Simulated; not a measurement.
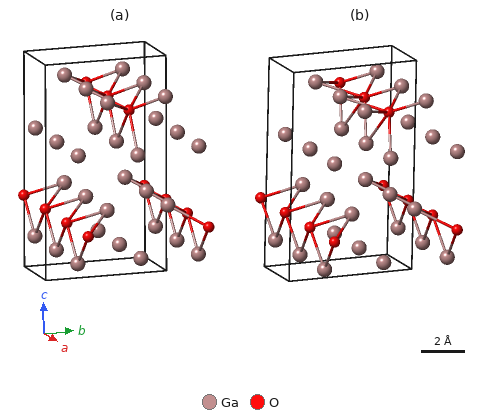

The structure of solid Ga$_{4}$O (a generated structure, set up in P1) (coarse preliminary run) before (left) and after (right) a relaxation, at one scale.

Style: ball-and-stick. Shown: the cell of the calculation, repeated 3 × 1 × 1 with one cell outlined, slightly off an axis.

These are results of DFT PBE, scalar-relativistic, plane waves, PAW, not measurements.

Input file:
```yaml
crystal:
  lattice:
    - [0.0214599997, -0.0093880213, 2.8276938263]
    - [6.0257789668, -0.0268426609, 0.0469818976]
    - [-0.0464928524, 10.4188864162, -0.0355988144]
  atoms:
    - { symbol: Ga, position: [0.5327566512, 0.7406302163, 0.4157912438] }
    - { symbol: Ga, position: [0.524312771, 0.2441410596, 0.9120485142] }
    - { symbol: Ga, position: [0.4512009247, 0.0066356194, 0.1709173679] }
    - { symbol: Ga, position: [0.5034326243, 0.4980906061, 0.6569291258] }
    - { symbol: Ga, position: [0.5207849601, 0.2390498168, 0.4129396001] }
    - { symbol: Ga, position: [0.4637329798, 0.7342104332, 0.9152301608] }
    - { symbol: Ga, position: [0.4696152766, 0.5271705793, 0.1737377279] }
    - { symbol: Ga, position: [0.5111032445, 0.0022157228, 0.6761203348] }
    - { symbol: O, position: [0.0082331634, 0.9948632198, 0.3325468617] }
    - { symbol: O, position: [0.0148274044, 0.5129927265, 0.8337390631] }
basis:
  ecutwfc: 420
kpoints:
  mp_grid: { grid: [8, 4, 2] }
hamiltonian:
  xc: pbe
scf:
  occupations: { method: gaussian, width: 0.2 }
  lower_state_search: "off"
output:
  forces: true
  stress: true
  eigenvalues: true
relax:
  adjacent_minimum: "off"
  f_tol: 0.025
  max_steps: 60
  cell: { stress_tol: 0.25 }
```

Command:
```bash
dft run input.yaml --threads 1 --pin off --max-ram 2560MiB --backend cpu --events-out ev --progress --plain --runs-dir out
```

Q: Describe what moved and what it gained.

A: The run was cut off at its time limit before the relaxation converged, so the last structure is only a point on the way. The largest moves relative to the cell, 0.43 Å, are those of Ga7 and O10. Ga7 goes roughly along [1 −1 0]. By element the largest moves are Ga 0.43 Å, O 0.42 Å. The drawn cell changes as follows: a 2.828 → 2.957 Å (+4.6 %), b 6.026 → 6.052 Å (+0.4 %), c 10.419 → 10.057 Å (−3.5 %), α 90.5° → 87.2°, β 90.4° → 91.3°, γ 89.1° → 84.8°; the volume changes by +0.8 %. Some distances before and after: Ga3–O9 2.299 → 2.547 Å, Ga4–O10 2.336 → 2.480 Å, Ga2–O10 2.307 → 2.449 Å, Ga2–O10 (another image) 2.303 → 2.429 Å. Among the angles between lasting bonds that change: Ga4–O10–Ga6 138.4° → 144.8°, O10–Ga6–O10 83.7° → 88.5°, Ga6–O10–Ga6 83.7° → 88.5°. The space group stays P1 (No. 1). The energy falls by 0.398 eV per cell of the calculation in 4 geometry steps. The largest force component goes from 0.68 to 0.48 eV/Å. Pressure: 1.75 GPa at the start and −1.11 GPa at the end.

Limits of the set-up: without a dispersion correction the spacing of layers or molecules that only dispersion holds together is unreliable.

The PBE cell relaxation behind this (10 atoms in its input) was stopped at its time limit after 9.3 min of wall time on one thread of Intel Xeon at 2.5 GHz (Skylake/Cascade Lake), with a peak memory of 0.62 GiB. The host was shared with other jobs. The program was a development build.
